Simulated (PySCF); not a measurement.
**doublet CsNa+ at 6 levels**

Wanted: a comparison of 6 runs (U-revPBE/def2-TZVPPD, U-wB97M-V/def2-TZVPPD, UBHLYP/def2-TZVPPD, UM06-2X/def2-TZVPPD, UPBE0/def2-TZVPPD, USCS-MP2/def2-TZVPPD) of doublet CsNa+. Input form: a Python script.

The calculation is run with PySCF 2.14.0.

3 further runs of the same task are left out: 3 set aside as unsound or not needed.

## Step 1: Starting point

The species is CsNa+ (2 atoms), meant as a doublet with charge +1. As SMILES of the parent species, `[Na][Cs]`. Geometry: a GFN2-xTB relaxation, a rough one for these elements and not checked as a minimum. That shape belongs to the parent species and isn't relaxed for this state.

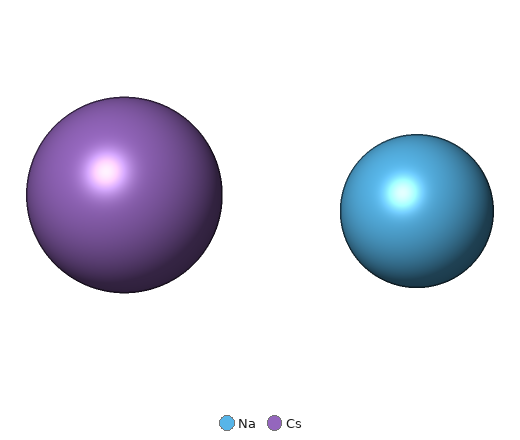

The structure, seen from a chosen angle (sodium blue, caesium purple).

## Step 2: The energy at U-revPBE/def2-TZVPPD (core potential) (run 1)

Contents of run.py:

```python
from pyscf import gto, dft

molecule = gto.M(
    atom='Na 0.000000 0.000000 0.000000; Cs 0.000000 0.000000 3.386320',
    ecp={'Cs': 'def2-svp'},
    verbose=3,
    spin=1,
    max_memory=1860,
    charge=1,
    basis='def2-tzvppd',
)

ks = dft.UKS(molecule, xc='revpbe')
ks.grids.level = 5
ks.conv_tol = 1e-10
ks.kernel()
if not ks.converged:
    ks = ks.newton().run(ks.mo_coeff, ks.mo_occ)

e_final = ks.e_tot
print('Final energy', e_final)
```

Launch:

```sh
$ OMP_NUM_THREADS=1 python run.py
```

Output:

```text
WARN: HOMO -0.231487741168038 >= LUMO -0.231487741168031

converged SCF energy = -182.266819855193  <S^2> = 0.75010711  2S+1 = 2.0001071
Final energy -182.26681985519318
```

Run time: 7.8 s. Hardware: 1 thread of Arm Neoverse V1, shared host; peak memory 0.34 GiB.

## Step 3: A single-point energy at U-wB97M-V/def2-TZVPPD (core potential) (run 2)

Contents of run.py:

```python
from pyscf import gto, dft

molecule = gto.M(
    atom='''
Na       0.000000       0.000000       0.000000
Cs       0.000000       0.000000       3.386320
''',
    basis='def2-tzvppd',
    spin=1,
    charge=1,
    verbose=4,
    max_memory=1860,
    ecp={'Cs': 'def2-svp'},
)

mf = dft.UKS(molecule, xc='wb97m-v')
mf.grids.level = 5
mf.conv_tol = 1e-10
mf.nlcgrids.level = 1
mf.kernel()
if not mf.converged:
    mf = mf.newton().run(mf.mo_coeff, mf.mo_occ)

e_tot = mf.e_tot
print('E(%s) = %.9f' % ('WB97M-V', e_tot))
```

Launch:

```sh
$ OMP_NUM_THREADS=1 python run.py
```

Output:

```text
PySCF version 2.14.0

[... 110 lines left out ...]
converged SCF energy = -182.186239080344  <S^2> = 0.75006653  2S+1 = 2.0000665
E(WB97M-V) = -182.186239080
```

It took 58 s on 1 thread of Arm Neoverse V1, shared host; peak memory 0.39 GiB.

Runs 3 to 5 aren't shown in full; the table further down has their settings and results.

## Step 4: A single-point energy at USCS-MP2/def2-TZVPPD (core potential) (run 6)

Contents of run.py:

```python
from pyscf import gto, scf, mp

mol = gto.M(
    atom='''
Na   0.000000   0.000000   0.000000
Cs   0.000000   0.000000   3.386320
''',
    max_memory=1860,
    verbose=3,
    ecp={'Cs': 'def2-svp'},
    charge=1,
    basis='def2-tzvppd',
    spin=1,
)

mf = scf.UHF(mol)
mf.conv_tol = 1e-10
mf.kernel()
if not mf.converged:
    mf = mf.newton().run(mf.mo_coeff, mf.mo_occ)

pt = mp.MP2(mf, frozen=1).run()
e_final = mf.e_tot + 1.2 * pt.e_corr_os + pt.e_corr_ss / 3
print(f'total energy: {e_final:.8f} hartree')
```

Launch:

```sh
$ OMP_NUM_THREADS=1 python run.py
```

Output:

```text
converged SCF energy = -181.57096849128  <S^2> = 0.75031408  2S+1 = 2.0003141
E(UMP2) = -181.871964517574  E_corr = -0.300996026293408
E(SCS-UMP2) = -181.861347222917  E_corr = -0.290378731636939
total energy: -181.86134722 hartree
```

Run time: 2 s. Hardware: 1 thread of Arm Neoverse V1, shared host; peak memory 0.16 GiB.

## Step 5: Overview of the runs

| run | level | nlc grid | integration grid | energy (Eh) | HOMO energy (eV) | LUMO energy (eV) | ⟨S²⟩ | wall time |
| --- | --- | --- | --- | --- | --- | --- | --- | --- |
| 1 | U-revPBE/def2-TZVPPD (core potential) | – | 5 | -182.266820 | -7.06 | -6.18 | 0.750 | 7.8 s |
| 2 | U-wB97M-V/def2-TZVPPD (core potential) | 1 | 5 | -182.186239 | -8.94 | -4.05 | 0.750 | 58 s |
| 3 | UBHLYP/def2-TZVPPD (core potential) | – | 5 | -182.209656 | -8.12 | -5.14 | 0.750 | 15 s |
| 4 | UM06-2X/def2-TZVPPD (core potential) | – | 5 | -182.181195 | -8.20 | -6.58 | 0.750 | 52 s |
| 5 | UPBE0/def2-TZVPPD (core potential) | – | 5 | -182.173691 | -7.67 | -5.43 | 0.750 | 15 s |
| 6 | USCS-MP2/def2-TZVPPD (core potential) | – | – | -181.861347 | -8.98 | -3.28 | 0.750 | 2 s |

## Step 6: Outcome

| quantity | value |
| --- | --- |
| run 6: total energy | -181.86135 Eh |
| run 6: HOMO energy (Hartree–Fock orbitals) (highest over α and β) | -8.98 eV |
| run 6: LUMO energy (Hartree–Fock orbitals) (lowest over α and β) | -3.28 eV |
| run 6: correlation energy (1 core orbital frozen) | -290.4 mEh |
| run 6: ⟨S²⟩ of the reference determinant | 0.750 |

Totals of different functionals can't be ranked against each other. All runs together took 2.5 min, the longest 58 s.
